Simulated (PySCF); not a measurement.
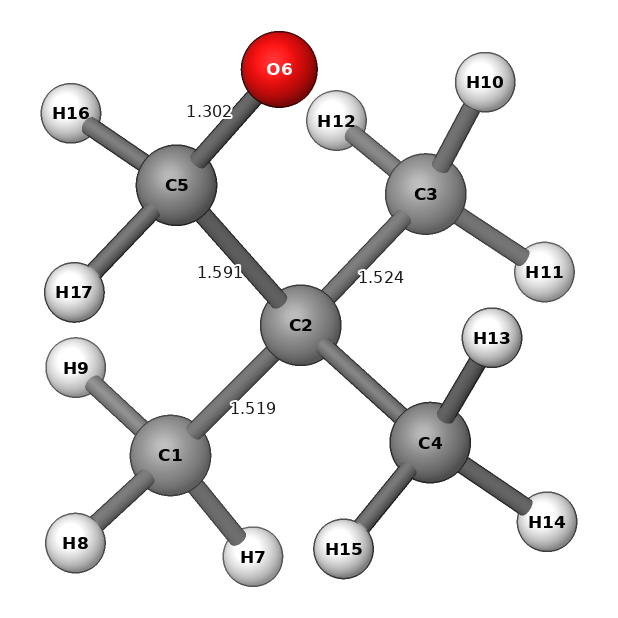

Bond lengths are marked in Å; every bond is drawn as one stick. The species has charge −1 and is a spin singlet. The geometry was computed by an optimisation with PBE0-D3(BJ)/def2-SVP. No frequency run is at hand to confirm it as a minimum.

Which of the marked bonds are single, double, triple or aromatic?

Answer. C1–C2 single; C2–C3 single; C2–C5 single; C5–O6 single. This is one Lewis structure.

Give the structure as SMILES.

Answer. CC(C)(C)C[O-]

Time and hardware: the PBE0-D3(BJ)/def2-SVP geometry optimisation behind this (17 atoms in its input) took 25 s of wall time on one thread (processor not recorded).
